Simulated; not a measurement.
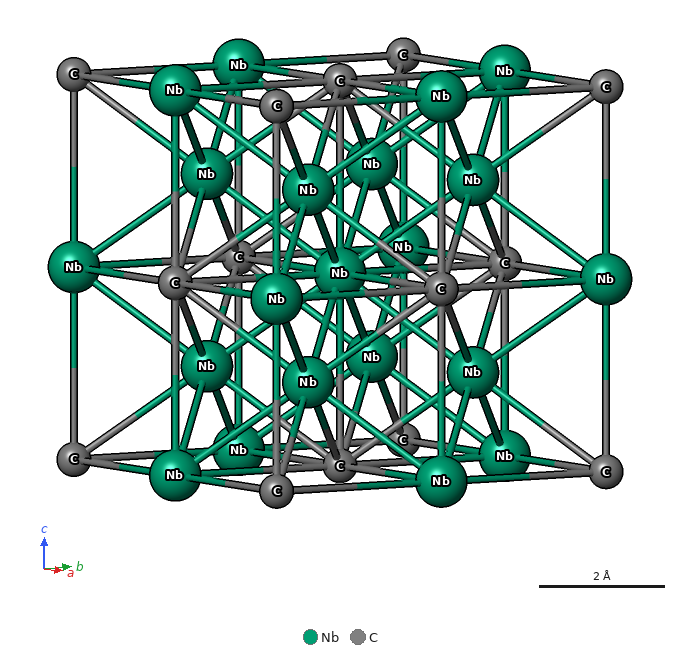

**Figure 1.** The input geometry (ball-and-stick view of the cell 4 times as large as that of the calculation, set on its symmetry axes, seen at an oblique angle). Near neighbours in the crystal (not all of them lie inside the picture): Nb has 4 C at 2.69 Å and 4 Nb at 2.69 Å; Nb has 6 C at 3.10 Å and 8 Nb at 2.69 Å; C has 14 Nb at 2.69 to 3.10 Å.

**Nb$_{3}$C: single-point calculation**

- system: Nb$_{3}$C (Fm-3m, 4 atoms in the cell)
- method: DFT PBE, scalar-relativistic, plane waves, PAW, spin-polarised

The structure was made by a generator, so it may or may not be a known phase.

Input:
```yaml
crystal:
  lattice:
    - [0.0, 3.1017031711, 3.1017031711]
    - [3.1017031711, 0.0, 3.1017031711]
    - [3.1017031711, 3.1017031711, 0.0]
  atoms:
    - { symbol: Nb, position: [0.75, 0.75, 0.75], spin: 1.0 }
    - { symbol: Nb, position: [0.25, 0.25, 0.25], spin: 1.0 }
    - { symbol: Nb, position: [0.5, 0.5, 0.5], spin: 1.0 }
    - { symbol: C, position: [0.0, 0.0, 0.0] }
basis:
  ecutwfc: 420
kpoints:
  mp_grid: { grid: [6, 6, 6] }
hamiltonian:
  xc: pbe
scf:
  occupations: { method: gaussian, width: 0.1 }
  lower_state_search: "off"
output:
  forces: true
  stress: true
  eigenvalues: true
  populations: true
magnetization:
  spin_polarized: true
```

Command:
```bash
dft run input.yaml --threads 1 --pin off --max-ram 2560MiB --backend cpu --events-out ev --progress --plain --runs-dir out
```

The program's output:
```
Engine: dft, aarch64-unknown-linux-gnu
Pseudopotentials: kind: paw
Pseudopotential: Nb, paw, valence charge 13, recommended cutoff 420 eV (normal), Nb.paw
Pseudopotential: C, paw, valence charge 4, recommended cutoff 420 eV (normal), C.paw
Functional definition: PBE
  parameter kappa = 0.804
  parameter beta = 0.06672455060314922
  exchange = pbe_x(kappa = kappa, mu = beta*pi^2/3)
  correlation = pbe_c(beta = beta)
Crystal: 4 atoms, lattice volume = 59.680 Å³
Basis set: ecut = 420 eV, 1211 PW (Γ), exchange–correlation on 60×60×60 points (8 copies of the dense FFT grid, shifted against one another)
Bands: 28, of which v1, the nominal top of the filled ones, is band 22 counted from 1 (21 counted from 0)
Symmetry: 48 space group operations
Space group: Fm-3m (ITA 225), of the structure as read, at distance tolerance 3.9e-5 Å
Magnetic group: BNS 225.116 (UNI 1618), of the structure as read, at distance tolerance 3.9e-5 Å
k-points: 16 of 216
Non-local potential: Nb, projectors of the file, l = 0: 3, l = 1: 2, l = 2: 2, l = 3: 1
Non-local potential: C, projectors of the file, l = 0: 2, l = 1: 2, l = 2: 1
PAW form: soft (Blöchl's): semilocal exchange-correlation on the pseudo side does not see the compensation charge
PAW one-centre angular grid: Nb, 590 points (default); XC on 64 Gauss nodes
PAW one-centre angular grid: C, 110 points (default); XC on 64 Gauss nodes
Initial density: superposition of atomic densities (chi_scale 0.1, normalization cell, long waves kept (reshape's long-wave potential 0.00 eV rms))
Starting moments: Σ|m| = 3 μB on 3 of 4 sites
Initial wavefunctions: pseudopotential atomic-orbital guess
Functional: x = pbe(κ = 0.804, μ = 0.2195149727645171), c = pbe(β = 0.06672455060314922)
SCF iter   1: F=—  HF=-13904.308245 eV  |F-HF|=—  |Δ(HF+E_count)|=         —  Δρ=6.36e-2 (↑6.36e-2 ↓4.08e-2)  dr2=3.65e0  dr2_m=9.00e-1  M=0.604 μB ∫|m|=0.677 μB  β_m=0.30  ethr=3.10e-3  ⟨swp⟩=4.8  Hψ=3573  notcnv=0
preconditioner: auto → Kerker (q_TF=auto, 2.583 Å⁻¹)  [metal: Δε(μ)=0.110 eV  Ē_g=5.379 eV  σ=0.100 eV  W_gap=0.44  n_scr=14 (ndim 8)  ℏωp=21.0 eV  f_vac=0.000  D(μ)=2.94/eV (n_scr^D=26)]
spin=Collinear: Kerker preconditioning applied to the charge; magnetization (m = ρ↑ − ρ↓) channel mixes plain (no charge-response kernel on spin).
SCF iter   2: F=—  HF=-13903.989213 eV  |F-HF|=—  |Δ(HF+E_count)|=   3.19e-1  Δρ=4.50e-2 (↑4.50e-2 ↓2.87e-2)  dr2=1.21e0  dr2_m=4.78e-1  M=0.505 μB ∫|m|=0.575 μB  β_m=0.30  ethr=3.10e-3  ⟨swp⟩=2.0  Hψ=1316  notcnv=0  defer=36
SCF iter   3: F=—  HF=-13903.831391 eV  |F-HF|=—  |Δ(HF+E_count)|=   1.58e-1  Δρ=2.65e-2 (↑2.65e-2 ↓2.06e-2)  dr2=1.91e-1  dr2_m=2.44e-1  M=0.486 μB ∫|m|=0.532 μB  β_m=0.30  ethr=2.81e-3  ⟨swp⟩=2.1  Hψ=1255  notcnv=0  defer=36
SCF iter   4: F=—  HF=-13903.851191 eV  |F-HF|=—  |Δ(HF+E_count)|=   1.98e-2  Δρ=1.60e-2 (↑1.48e-2 ↓1.60e-2)  dr2=6.82e-3  dr2_m=1.26e-1  M=0.459 μB ∫|m|=0.489 μB  β_m=0.30  ethr=4.43e-4  ⟨swp⟩=2.2  Hψ=1531  notcnv=0  defer=36
SCF iter   5: F=—  HF=-13903.878380 eV  |F-HF|=—  |Δ(HF+E_count)|=   2.72e-2  Δρ=1.18e-2 (↑1.07e-2 ↓1.18e-2)  dr2=2.04e-3  dr2_m=6.82e-2  M=0.423 μB ∫|m|=0.445 μB  β_m=0.30  ethr=1.58e-5  ⟨swp⟩=2.1  Hψ=1121  notcnv=0  defer=36
SCF iter   6: F=—  HF=-13903.893077 eV  |F-HF|=—  |Δ(HF+E_count)|=   1.47e-2  Δρ=8.32e-3 (↑8.29e-3 ↓8.32e-3)  dr2=5.08e-5  dr2_m=3.77e-2  M=0.386 μB ∫|m|=0.402 μB  β_m=0.30  ethr=4.76e-6  ⟨swp⟩=2.4  Hψ=1595  notcnv=0  defer=36
SCF iter   7: F=—  HF=-13903.901192 eV  |F-HF|=—  |Δ(HF+E_count)|=   8.12e-3  Δρ=6.29e-3 (↑6.29e-3 ↓6.24e-3)  dr2=2.05e-5  dr2_m=2.15e-2  M=0.348 μB ∫|m|=0.360 μB  β_m=0.30  ethr=1.18e-7  ⟨swp⟩=2.0  Hψ=1562  notcnv=0  defer=33
Mixer restart at iter 7: flushing history
spin-set hold released at iteration 7 (site moments contracting): the magnetisation degrees of freedom join the quasi-Newton model from the next iteration; the mixer history was flushed
SCF iter   8: F=—  HF=-13903.906018 eV  |F-HF|=—  |Δ(HF+E_count)|=   4.83e-3  Δρ=4.81e-3 (↑4.81e-3 ↓4.77e-3)  dr2=1.57e-5  dr2_m=1.25e-2  M=0.313 μB ∫|m|=0.322 μB  β_m=0.65  ethr=4.77e-8  ⟨swp⟩=2.0  Hψ=1544  notcnv=0  defer=33
SCF iter   9: F=—  HF=-13903.914443 eV  |F-HF|=—  |Δ(HF+E_count)|=   8.42e-3  Δρ=8.49e-4 (↑8.27e-4 ↓8.49e-4)  dr2=2.84e-6  dr2_m=3.84e-4  M=0.150 μB ∫|m|=0.156 μB  β_m=0.82  ethr=3.64e-8  ⟨swp⟩=3.1  Hψ=1824  notcnv=0  defer=33
SCF iter  10: F=—  HF=-13903.915243 eV  |F-HF|=—  |Δ(HF+E_count)|=   8.00e-4  Δρ=5.40e-4 (↑5.40e-4 ↓5.03e-4)  dr2=3.69e-6  dr2_m=1.49e-4  M=0.096 μB ∫|m|=0.100 μB  β_m=0.91  ethr=6.60e-9  ⟨swp⟩=3.0  Hψ=1809  notcnv=0  defer=33
SCF iter  11: F=—  HF=-13903.915770 eV  |F-HF|=—  |Δ(HF+E_count)|=   5.27e-4  Δρ=1.83e-4 (↑7.62e-5 ↓1.83e-4)  dr2=4.91e-5  dr2_m=5.18e-6  M=0.012 μB ∫|m|=0.014 μB  β_m=0.81  ethr=6.60e-9  ⟨swp⟩=3.0  Hψ=1844  notcnv=0  defer=33
SCF iter  12: F=—  HF=-13903.915772 eV  |F-HF|=—  |Δ(HF+E_count)|=   2.46e-6  Δρ=5.79e-5 (↑5.79e-5 ↓5.24e-5)  dr2=4.06e-7  dr2_m=1.61e-6  M=0.000 μB ∫|m|=0.003 μB  β_m=0.91  ethr=6.60e-9  ⟨swp⟩=2.4  Hψ=1721  notcnv=0  defer=32
iter 13 did not close the SCF: its close was put off for a magnetic moment that had not settled (scf_convergence_deferred on its scf_iter line)
SCF iter  13: F=-13903.915775 eV  HF=-13903.915775 eV  |F-HF|=4.47e-8  |Δ(HF+E_count)|=   2.56e-6  Δρ=1.59e-5 (↑1.59e-5 ↓1.13e-5)  dr2=8.45e-8  dr2_m=9.33e-8  M=-0.002 μB ∫|m|=0.002 μB  β_m=0.95  ethr=2.33e-10  ⟨swp⟩=8.9  Hψ=3677  notcnv=0
iter 14 did not close the SCF: its close was put off for a magnetic moment that had not settled (scf_convergence_deferred on its scf_iter line)
SCF iter  14: F=-13903.915775 eV  HF=-13903.915775 eV  |F-HF|=2.18e-8  |Δ(HF+E_count)|=   2.41e-7  Δρ=5.56e-6 (↑2.57e-6 ↓5.56e-6)  dr2=3.35e-8  dr2_m=5.64e-9  M=-0.000 μB ∫|m|=0.001 μB  β_m=0.86  ethr=1.96e-10  ⟨swp⟩=2.0  Hψ=2979  notcnv=0
iter 15 did not close the SCF: its close was put off for a magnetic moment that had not settled (scf_convergence_deferred on its scf_iter line)
SCF iter  15: F=-13903.915775 eV  HF=-13903.915775 eV  |F-HF|=3.26e-10  |Δ(HF+E_count)|=   1.06e-8  Δρ=7.98e-7 (↑7.98e-7 ↓6.11e-7)  dr2=7.39e-11  dr2_m=2.57e-10  M=-0.000 μB ∫|m|=0.000 μB  β_m=0.93  ethr=7.79e-11  ⟨swp⟩=1.8  Hψ=2480  notcnv=0
SCF iter  16: F=-13903.915775 eV  HF=-13903.915775 eV  |F-HF|=1.09e-11  |Δ(HF+E_count)|=  5.37e-10  Δρ=1.58e-7 (↑1.58e-7 ↓1.53e-7)  dr2=1.26e-12  dr2_m=1.29e-11  M=0.000 μB ∫|m|=0.000 μB  ethr=1.00e-12  ⟨swp⟩=1.0  Hψ=2517  notcnv=0
WARN: the starting moments were not kept: the SCF closed with an absolute magnetisation of 2.3e-5 μB, where they sum to 3 μB in size (3 sites). That is at most 0.1 of that sum. Measured as dr2_m measures the in/out step, that magnetisation stands 3.8e-11 eV from none, at or under the dr2_threshold of 1.0e-7 eV: it is no larger than a step whose dr2_m would equal this threshold. The system may hold no moment; this SCF shows only that its start led to no more than that. To try another start: raise the starting moments (crystal.atoms[].spin, magnetization.per_species, magnetization.initial_magnetization, or on a non-collinear deck that types none of these the spinor_matrix: blocks that start its atoms; where the total moment is fixed, keep their sum and leave initial_magnetization as it is; typed ones take the place of any that the run laid by itself, positive ones on a crystal's lanthanoids without a Hubbard term where scf.initial_density.shell_occupations: [] is typed) or, if the notice of its spin-set hold's release reads "site moments contracting" or "site moments show no strong build", lengthen the hold (scf.mixing.spin_hold: { on: { confirm: 4 } }). Each may lead to a state that holds a moment. A second SCF, from the converged charge density, with the starting moments and any scf.initial_density.shell_occupations laid on it anew, would have followed, and was not run: the deck does not ask for one (magnetization.retry_lost_moments is false, the default). To let it run, set magnetization.retry_lost_moments: true and run the deck again, where that key's refused combinations let it; where memory then withholds it, that run's warning says so.
SCF 1 converged in 16 iterations: F = -13903.915775 eV  dr2 = 1.26e-12
  greatest PAW one-centre occupation: 0.998 electrons in one spin orbital (limit 2), on the Nb atom at site 2 (counted from 0), in its partial waves of l = 0
```

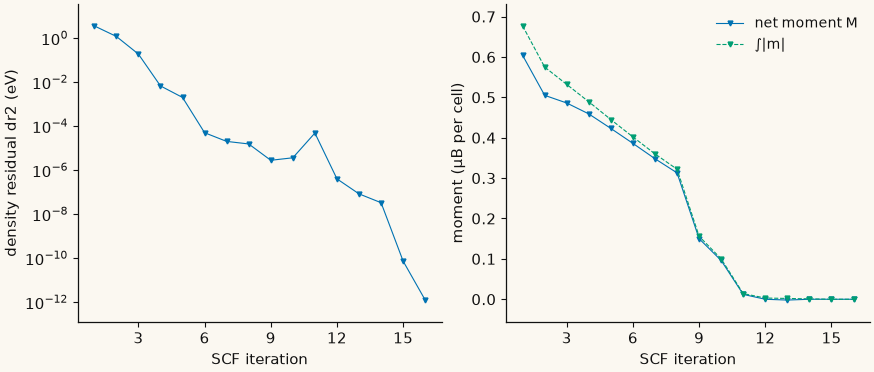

**Figure 2.** Convergence of the self-consistent field: density residual dr2 and magnetic moment against the SCF iteration. The residual comes down, with one marked jump up, by a factor of about 15, at step 11. The net moment goes from 0.6 to 0.0 μB per cell, and ∫|m| falls to zero.

```
SCF converged after 16 iterations
Magnetization: 0.0000 μB (21.5000 up, 21.5000 down)
Absolute magnetization: 0.0000 μB (∫|ρ↑−ρ↓|, with the PAW one-centre terms)
Spin contamination: 0.0000 ħ² per cell (⟨S²⟩ above its minimum at these occupations)
Per-site moments (μB) at R_I (Å): [(6.6562330250727675e-6, 1.1080384182331824), (6.656233025112982e-6, 1.1080384182331824), (8.161685886869637e-7, 1.1080384182331824), (1.7455260088353311e-6, 1.1080384182331824)]
Free energy (F): -13903.915775 eV
Harris-Foulkes:  -13903.915775 eV  (|F-HF|=1.09e-11)
Internal energy: -13903.888312 eV  (E = F + TS)
E sigma→0 (E₀):  -13903.902043 eV
Entropy (-TS):   -0.027463 eV (-6.866 meV/atom)
Fermi energy:    17.803567 eV
--- Per-component energies (eV) ---
  E_band       = -176.028041
  E_kinetic    = 1271.287518
  E_local      = -2203.842006  (includes V_loc(G=0)·N_el)
  E_nonlocal   = 390.393990
  E_hartree    = 696.827965
  E_xc         = -574.071030
  E_vxc        = -697.819655  (∫ρ·V_xc dr)
  E_paw        = -9319.636121  (= ΣΔE_a)
  E_vpaw       = -329.703839  (= ΣTr[D̂ρ^β])
  E_aug_tail   = 0.000022  (compensation charges beyond the density's cutoff)
  E_ewald      = -4164.848650
  E_smearing   = -0.027463  (= −TS)
  E_closure    = 0.000000  (closes the sum)
  Σ components = -13903.915775   (vs F -13903.915775, Δ=0.00e0)
--- Forces (eV/Å), atoms counted from 1 ---
  atom   1  Nb    -0.00000000     0.00000000     0.00000000
  atom   2  Nb     0.00000000    -0.00000000     0.00000000
  atom   3  Nb     0.00000000    -0.00000000     0.00000000
  atom   4  C     -0.00000000    -0.00000000    -0.00000000
  max |Σ_I F_I| component: 3.70e-17 eV/Å
--- Stress (GPa, compression-positive) ---
       -0.143052       0.000000       0.000000
       -0.000000      -0.143052       0.000000
        0.000000      -0.000000      -0.143052
  P = ⅓ Tr σ = -0.1431 GPa (-1.431 kbar)
--- Band table (eV; the first three rows and the last of 32) ---
  k-point 0 ↑: bands = ["-37.0822", "-36.8474", "-36.1625", "-13.2781", "-13.2781", "-13.2781", "-13.2530", "-13.2530", "-13.2530", "-12.1293", "-12.1293", "-12.1293", "6.9082", "13.8442", "13.8442", "13.8442", "13.9616", "13.9616", "16.5546", "17.0220", "17.0220", "17.0220", "20.8956", "20.8956", "20.8956", "21.0782", "21.0782", "21.0782"]
  k-point 1 ↑: bands = ["-37.0570", "-36.8559", "-36.1811", "-13.4495", "-13.3906", "-13.3906", "-13.1574", "-13.1574", "-13.0326", "-12.1812", "-12.1104", "-12.1104", "7.1078", "13.3923", "13.4892", "13.4892", "14.7790", "14.7790", "16.6880", "16.8805", "16.8805", "17.7413", "19.3075", "19.9001", "19.9001", "21.1481", "21.1481", "21.6083"]
  k-point 2 ↑: bands = ["-36.9960", "-36.8807", "-36.2215", "-13.4870", "-13.4870", "-13.4746", "-13.0959", "-13.0959", "-12.9822", "-12.2108", "-12.0717", "-12.0717", "7.4863", "13.1396", "13.4974", "13.4974", "15.7112", "15.7112", "15.9438", "16.8480", "16.8480", "18.5864", "18.8113", "18.8113", "19.5305", "20.3317", "20.3317", "21.4449"]
  k-point 15 ↓: bands = ["-36.9231", "-36.9007", "-36.2789", "-13.8156", "-13.6267", "-13.3208", "-13.2086", "-12.8287", "-12.8030", "-12.2788", "-12.0628", "-12.0021", "7.6376", "13.2313", "13.6922", "14.6012", "15.5532", "15.8949", "15.9152", "16.2005", "16.9667", "17.6976", "18.2251", "19.4106", "19.5919", "19.9470", "20.0363", "20.2464"]
--- Löwdin populations: 4 sites ---
  site symbol       q [e]    m [muB]
     0     Nb     12.6066     0.0000
     1     Nb     12.6066     0.0000
     2     Nb     13.0508     0.0000
     3      C      4.5846     0.0000
  spilling = 0.003519 (of n_electrons = 43.000000)
```

File populations.tsv:
```
# site	symbol	l	j	q_up	q_dn
# orbitals = lowdin
# n_electrons = 43.000000
# spilling = 0.003519
0	Nb	0_4S	-	0.951315	0.951315
0	Nb	0_5S	-	0.256364	0.256364
0	Nb	1_4P	-	2.985682	2.985682
0	Nb	2_4D	-	2.109950	2.109941
1	Nb	0_4S	-	0.951315	0.951315
1	Nb	0_5S	-	0.256364	0.256364
1	Nb	1_4P	-	2.985682	2.985682
1	Nb	2_4D	-	2.109950	2.109941
2	Nb	0_4S	-	0.938464	0.938464
2	Nb	0_5S	-	0.345614	0.345613
2	Nb	1_4P	-	2.959793	2.959792
2	Nb	2_4D	-	2.281539	2.281539
3	C	0_2S	-	0.762978	0.762977
3	C	1_2P	-	1.529347	1.529347
```

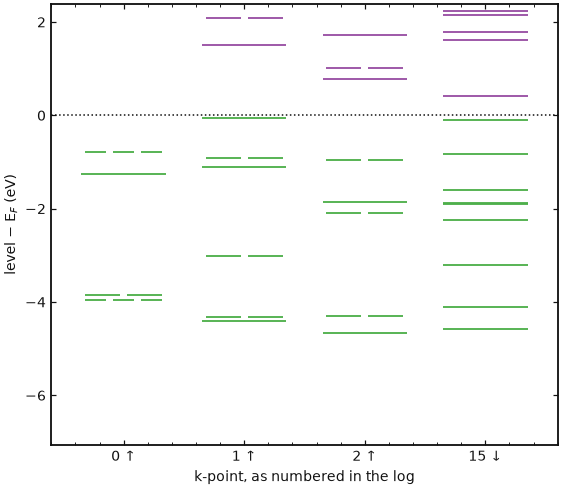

**Figure 3.** Kohn–Sham levels near the Fermi level (dotted) at the few k-points that the log prints; levels within 0.02 eV of each other stand side by side. The system is metallic on the full mesh.

Key numbers:

```json
{"quantity": "outcome", "value": "converged"}
{"quantity": "space group (tolerance 0.01 Å)", "value": "Fm-3m (225)"}
{"quantity": "electrons treated", "value": "43"}
{"quantity": "free energy", "value": "−13903.9158 eV"}
{"quantity": "Fermi energy", "value": "17.804 eV"}
{"quantity": "gap on the k-point mesh", "value": "none (metallic)"}
{"quantity": "net moment of the cell", "value": "0.00 μB"}
{"quantity": "integrated absolute moment", "value": "0.00 μB"}
{"quantity": "pressure", "value": "−0.14 GPa"}
{"quantity": "largest force (length of the vector)", "value": "under 0.001 eV/Å"}
{"quantity": "hardware", "value": "1 thread of Arm Neoverse V1, 24 GiB of memory available, shared host"}
{"quantity": "wall time", "value": "6.2 s"}
{"quantity": "peak memory", "value": "0.32 GiB"}
```

The program warns: some starting moments were not kept.
